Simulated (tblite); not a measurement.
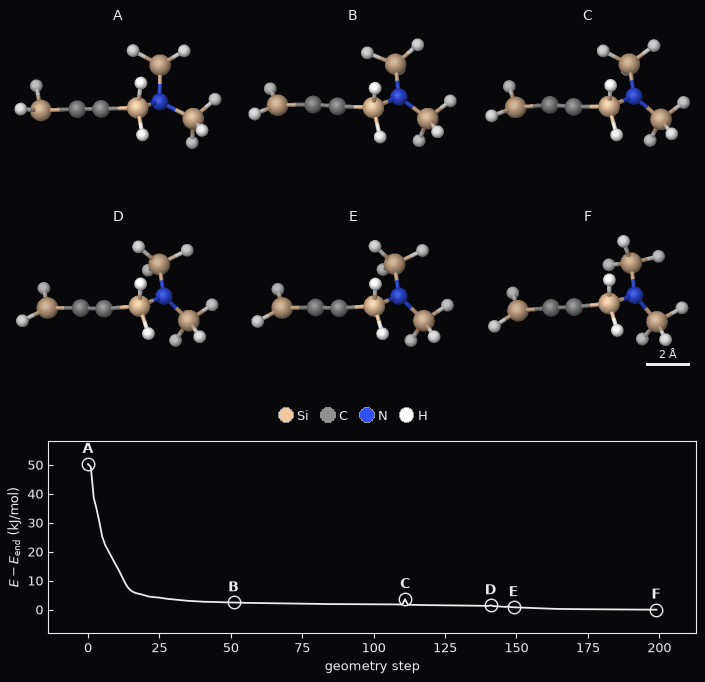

Frames of a relaxation of C2H10NSi4 (multiplicity 2), marked on the history of the run. A ball-and-stick model, seen at a tilt.

All numbers below come from tblite, GFN2-xTB geometry optimisation, gas phase. 

> What happens along the run?

The energy falls by 50.3 kJ/mol in 199 geometry steps. The atom that moves furthest after the best rigid fit is an H atom (1.31 Å). By element the largest moves are H 1.31 Å, N 0.68 Å, Si 0.43 Å, C 0.27 Å. Among the contacts that change: C–Si 1.842 → 1.795 Å, N–Si 1.774 → 1.739 Å, H–Si 1.483 → 1.449 Å, C–C 1.198 → 1.226 Å. Among the angles between lasting bonds that change: C–Si–H 108.7° → 120.1°, H–Si–H 109.8° → 118.9°, N–Si–H 116.5° → 107.6°. From step 0 to 51: the N atom moves most (0.48 Å), energy −47.8 kJ/mol. From step 51 to 111: an H atom moves most (0.35 Å), energy +1.13 kJ/mol. From step 111 to 141: H atoms move most (0.44 Å), energy −2.13 kJ/mol. From step 141 to 149: an H atom moves most (0.08 Å), energy −0.66 kJ/mol. From step 149 to 199: an H atom moves most (0.74 Å), energy −0.84 kJ/mol.

| step | E − E(0), kJ/mol |
| --- | --- |
| 0 | 0.00 |
| 1 | -1.01 |
| 2 | -11.50 |
| 3 | -15.48 |
| 4 | -20.02 |
| 5 | -25.10 |
| 6 | -27.90 |
| 7 | -29.72 |
| 8 | -31.57 |
| 9 | -33.43 |
| 10 | -35.24 |
| 20 | -45.39 |
| 30 | -46.73 |
| 40 | -47.52 |
| 50 | -47.78 |
| 60 | -48.04 |
| 70 | -48.17 |
| 80 | -48.30 |
| 90 | -48.37 |
| 100 | -48.42 |
| 109 | -48.50 |
| 119 | -48.75 |
| 129 | -48.85 |
| 139 | -48.99 |
| 149 | -49.45 |
| 159 | -49.88 |
| 169 | -50.08 |
| 179 | -50.15 |
| 189 | -50.23 |
| 199 | -50.29 |

Run time: the GFN2-xTB geometry optimisation behind this (17 atoms in its input) took 1.6 s on one thread of Arm Neoverse V2, with a peak memory of 0.18 GiB. The host was shared, so the time is rough.
